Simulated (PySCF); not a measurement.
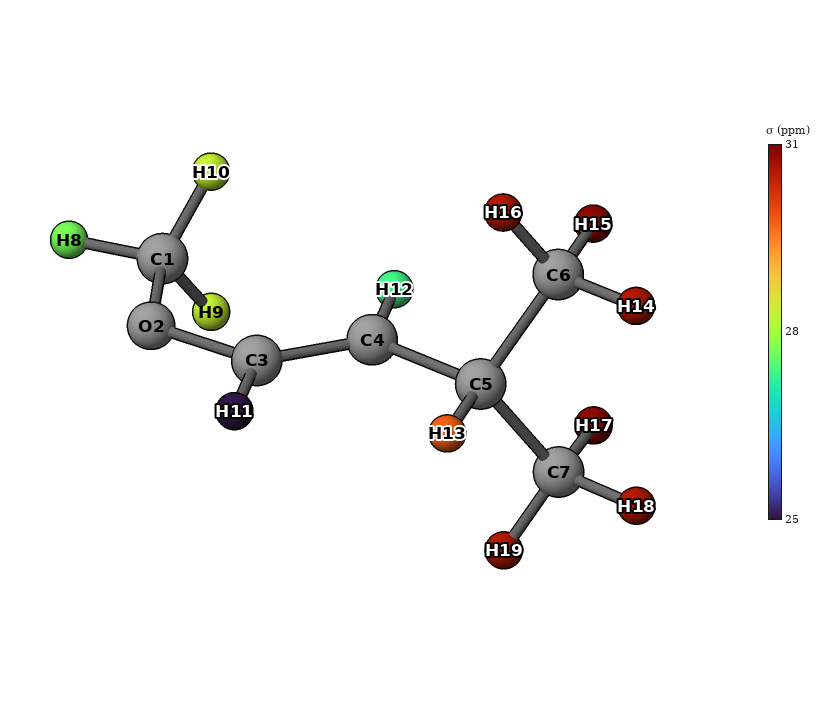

Atoms are coloured by their isotropic NMR shieldings (H only, the others grey). The computed structure is the end point of a GFN2-xTB optimisation. No frequency run is at hand to confirm it as a minimum. Method: GIAO PBE0/pcSseg-1 NMR shielding, non-relativistic, gas phase (PySCF 2.14.0).

**Which H atom is the most shielded (lowest chemical shift)?**

H15, H17 (30.84 ppm).

**Which H atom is the least shielded (highest chemical shift)?**

H11 (25.06 ppm).

**How wide is the range of H shifts?**

5.78 ppm.

Give the isotropic NMR shieldings of the H atoms atom by atom.

| atom | σ (ppm) |
| --- | --- |
| H8 | 27.71 |
| H9 | 28.30 |
| H10 | 28.30 |
| H11 | 25.06 |
| H12 | 27.39 |
| H13 | 29.74 |
| H14 | 30.56 |
| H15 | 30.84 |
| H16 | 30.57 |
| H17 | 30.84 |
| H18 | 30.56 |
| H19 | 30.57 |

The PBE0/pcSseg-1 NMR shielding run behind this (19 atoms in its input) took 22 s of wall time on one thread (processor not recorded).
